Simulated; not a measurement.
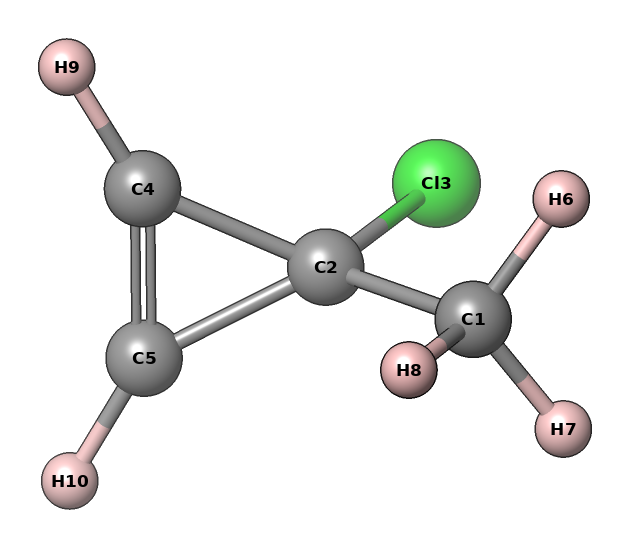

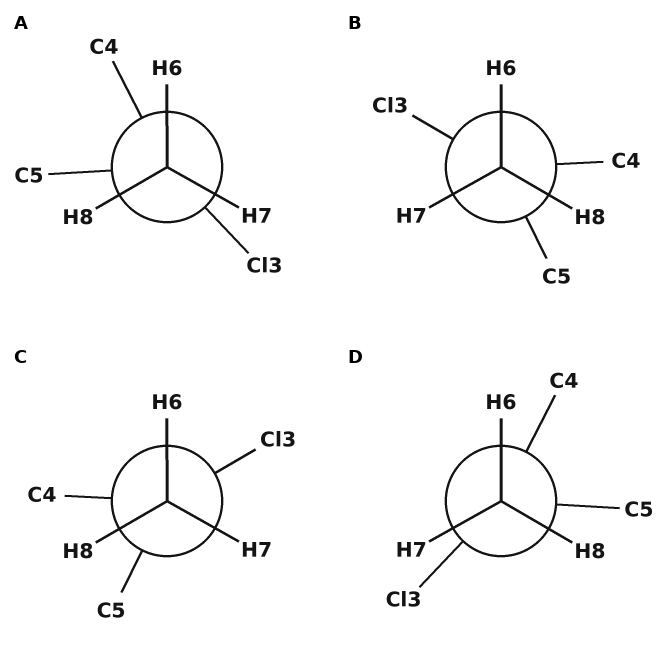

Depth is shown by fading: the farther an atom, the more it takes the colour of the background. Bonds that would overlap in a projection are set slightly apart. The geometry was computed by an optimisation with PBE-D4/def2-SVP. No frequency run is at hand to confirm it as a minimum.

Q: Which Newman projection shows the view along C1–C2, with C1 in front?

A: C. The torsion angle H6–C1–C2–Cl3 is 60°, synclinal (gauche).

Cost: a run of the calculation behind this (10 atoms in its input) took 8.5 s (wall time) on 4 threads of virtual AMD Turin. The host was shared, and the program was a development build.
